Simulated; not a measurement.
# C2H3FOSi: what the fields show

```yaml
atoms:
  - { symbol: O, position_ang: [-1.1490, 1.4157, 0.8698] }
  - { symbol: Si, position_ang: [0.1371, 0.3957, 0.6565] }
  - { symbol: C, position_ang: [0.0793, -1.1994, -0.2245] }
  - { symbol: C, position_ang: [0.7279, -0.2498, -0.9191] }
  - { symbol: F, position_ang: [1.3180, -0.2318, -2.0974] }
  - { symbol: H, position_ang: [-1.8415, 1.3911, 0.2018] }
  - { symbol: H, position_ang: [0.9975, 0.6742, 1.8267] }
  - { symbol: H, position_ang: [-0.1773, -2.2526, -0.3695] }
```

All numbers below come from RKS PBE0-D4/def2-SVP.

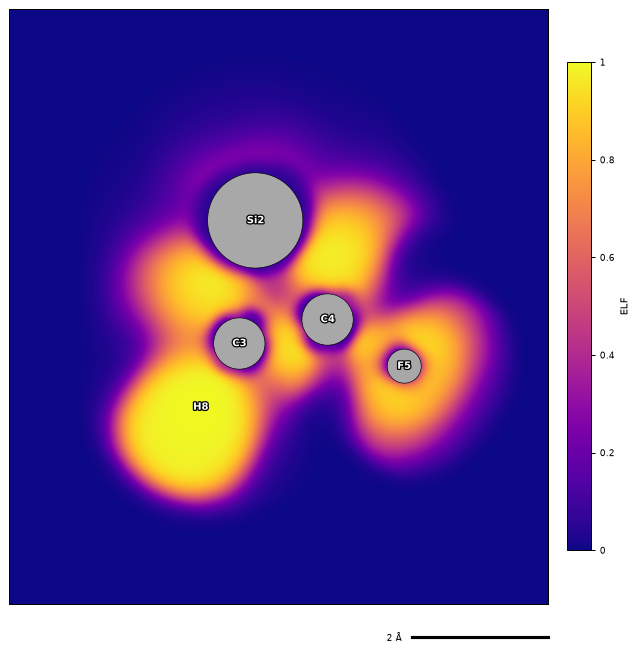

Figure 1. Electron localisation function on the plane of atoms C3, Si2 and C4. Grey discs cover the atomic cores.

**What does the map show?**

- The section cuts through Si, C, F and H sites.
- C–F (1.32 Å): the ELF peaks at about 0.85 between the atoms, as expected for a shared but strongly polarised pair.
- C–C (1.34 Å): the ELF peaks at about 0.90 between the atoms: a short, multiple covalent bond.
- C–Si (1.80 Å): the ELF peaks at about 0.75 between the atoms: a covalent bond.
- C–H (1.09 Å): the ELF climbs to about 1 towards the hydrogen, as it does in any bond to H: a covalent bond by its length.
- The ELF also peaks beside F5, away from the bonds: lone-pair regions.

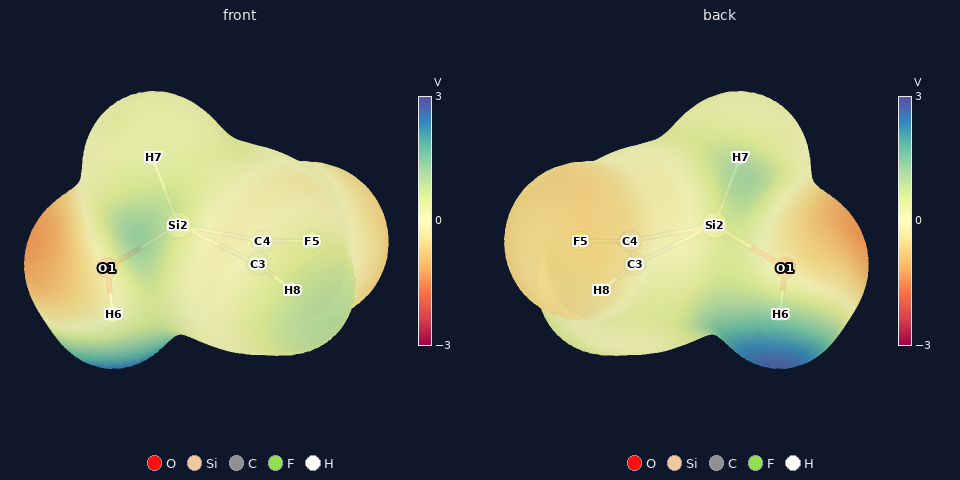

Figure 2. The molecular electrostatic potential painted on the density surface at 0.002 e/bohr³, seen from the front and from behind; red is negative and blue positive.

**Describe the electrostatic potential map.**

The most negative region (about −1.3 V) lies over O1, the most positive (about +2.7 V) over H6. O1 is a likely acceptor of a hydrogen bond.

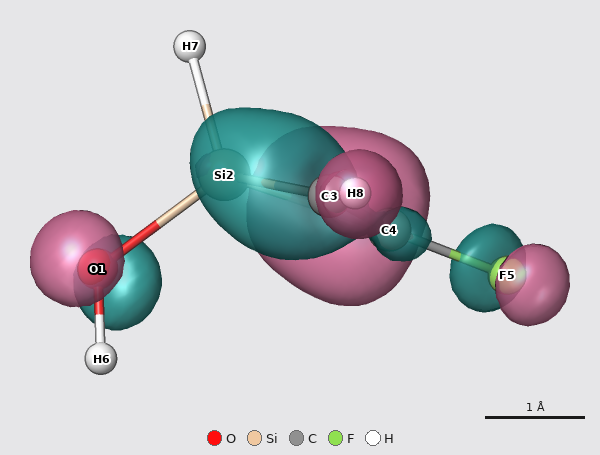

Figure 3. The HOMO at ±0.2 Å⁻³ᐟ² (teal and pink are the two phases), seen at a tilt.

**Describe this orbital and give its energy.**

By Hirshfeld shares it lies mainly on C4 (about 30 %), Si2 (about 25 %), C3 (about 20 %), O1 (about 15 %) and F5 (about 10 %). Its energy is −7.82 eV.

The PBE0-D4/def2-SVP relaxation behind this (8 atoms in its input) took 43 s of wall time on one thread of Arm Neoverse V1, with a peak memory of 0.17 GiB. Command: `dft run input.yaml --threads 1 --pin off --max-ram 2048MiB --backend cpu --events-out ev --progress --plain --runs-dir out`. The host was shared, so the time is rough. The program was a development build.
